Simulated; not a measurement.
# CH3BO (SMILES [BH3-]C#[O+]) at PBE/def2-TZVP

Aim: the vertical ionisation energy of CH3BO at PBE/def2-TZVP, from 2 runs. 

Program for the calculation: unnamed code.

55 further runs of the same task are left out: 1 that didn't finish, 54 set aside as unsound or not needed.

**1. Starting point**

CH3BO: 6 atoms, total charge 0, spin state singlet. As SMILES, `[BH3-]C#[O+]`. The coordinates come from a PBE0-D4/def2-TZVP relaxation.

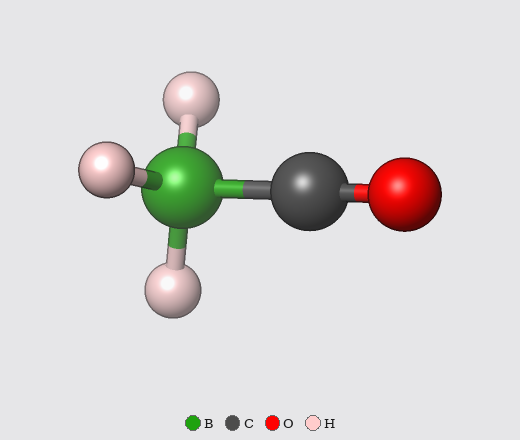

The structure, seen from a chosen angle (boron green, carbon dark grey, oxygen red, hydrogen pink).

**2. A single-point energy at PBE/def2-TZVP**

input.yaml

```yaml
crystal:
  periodic: [false, false, false]
  atoms:
    - {symbol: B, position_ang: [-0.275160, 0.419730, -0.199910]}
    - {symbol: C, position_ang: [0.494180, -0.755680, 0.359250]}
    - {symbol: O, position_ang: [1.068320, -1.631140, 0.776320]}
    - {symbol: H, position_ang: [-1.437140, 0.121710, -0.050320]}
    - {symbol: H, position_ang: [0.069540, 0.485120, -1.356800]}
    - {symbol: H, position_ang: [0.080260, 1.360240, 0.471460]}
basis:
  gaussian: {orbitals: def2-TZVP}
hamiltonian: {xc: {name: PBE}}
accuracy: high
output: {orbitals: {seedname: orbitals}}
```

Run with:

```
$ dft run input.yaml --threads 1 --pin off --max-ram 3480MiB --events-out events.jsonl --progress --plain --runs-dir runs
```

Standard output:

```text
Warning: RAYON_NUM_THREADS=1 ignored (pool sized by the plan → 1); use --threads N
Functional definition: PBE
  name "PBE"
  parameter kappa = 0.804
  parameter beta = 0.06672455060314922
  exchange = pbe_x(kappa = kappa, mu = beta*pi^2/3)
  correlation = pbe_c(beta = beta)
1888 factors; integrals over basis functions are off by at most 3.4e-9 eV
mean field evaluation 1: about -3800.3070 eV, gradient 4.5e1 eV
mean field evaluation 2: about -3798.8892 eV, gradient 4.6e1 eV
mean field evaluation 4: about -3805.5220 eV, gradient 2.7e0 eV
mean field evaluation 8: about -3805.5424 eV, gradient 5.3e-1 eV
mean field evaluation 16: about -3805.5430 eV, gradient 2.0e-6 eV
mean field -3805.54296133 eV, -139.8511243393 hartree, gradient 6.3e-8 eV, S^2 0.000000; 0 other end points of the search recorded, 0 dependent functions left out
reference -3805.54296470 eV, -139.8511244632 hartree; 11, 11 occupied and 100, 100 virtual orbitals, 1888 factors
Total energy: -3805.54296470 eV, -139.8511244632 hartree
```

Wall time 5.1 s (1 thread of Arm Neoverse V1, shared host); peak memory 0.25 GiB.

**3. The doublet cation at the same level**

run.yaml

```yaml
crystal:
  periodic: [false, false, false]
  atoms:
    - {symbol: B, position_ang: [-0.275160, 0.419730, -0.199910]}
    - {symbol: C, position_ang: [0.494180, -0.755680, 0.359250]}
    - {symbol: O, position_ang: [1.068320, -1.631140, 0.776320]}
    - {symbol: H, position_ang: [-1.437140, 0.121710, -0.050320]}
    - {symbol: H, position_ang: [0.069540, 0.485120, -1.356800]}
    - {symbol: H, position_ang: [0.080260, 1.360240, 0.471460]}
basis:
  gaussian: {orbitals: def2-TZVP}
total_charge: 1
magnetization: {spin_polarized: true, initial_magnetization: 1}
hamiltonian: {xc: {name: PBE}}
accuracy: high
output: {orbitals: {seedname: orbitals}}
```

Run with:

```
$ dft run run.yaml --threads 1 --pin off --max-ram 3480MiB --events-out events.jsonl --progress --plain --runs-dir runs
```

Standard output:

```text
Warning: RAYON_NUM_THREADS=1 ignored (pool sized by the plan → 1); use --threads N
[... 6 set-up lines as earlier in the session ...]
1888 factors; integrals over basis functions are off by at most 3.4e-9 eV
mean field evaluation 1: about -3783.8297 eV, gradient 5.2e1 eV
mean field evaluation 2: about -3718.6409 eV, gradient 1.2e2 eV
mean field evaluation 4: about -3792.2714 eV, gradient 1.3e1 eV
mean field evaluation 8: about -3793.3380 eV, gradient 4.5e0 eV
mean field evaluation 16: about -3793.5256 eV, gradient 7.9e-2 eV
mean field evaluation 32: about -3793.5281 eV, gradient 1.1e-1 eV
mean field evaluation 64: about -3793.2642 eV, gradient 4.8e0 eV
mean field -3793.52836984 eV, -139.4095962459 hartree, gradient 1.5e-8 eV, S^2 0.755368; 6 other end points of the search recorded, 0 dependent functions left out
reference -3793.52837339 eV, -139.4095963761 hartree; 11, 10 occupied and 100, 101 virtual orbitals, 1888 factors
Total energy: -3793.52837339 eV, -139.4095963761 hartree
```

It took 23 s on 1 thread of Arm Neoverse V1, shared host; peak memory 0.3 GiB.

**4. Results**

At PBE/def2-TZVP:

| quantity | value |
| --- | --- |
| singlet CH3BO: total energy | -139.85112 Eh |
| singlet CH3BO: HOMO energy | -8.28 eV |
| singlet CH3BO: LUMO energy | -2.41 eV |
| singlet CH3BO: HOMO–LUMO gap | 5.87 eV |
| doublet cation: total energy | -139.40960 Eh |
| doublet cation: HOMO energy (highest over α and β) | -15.82 eV |
| doublet cation: LUMO energy (lowest over α and β) | -15.71 eV |
| doublet cation: ⟨S²⟩ | 0.755 |
| vertical ionisation energy (to the doublet cation) | 12.015 eV |

In words: The vertical ionisation energy comes to 12.01 eV (277 kcal/mol). The negative HOMO energy of the first species, 8.28 eV, lies 3.73 eV below that difference.
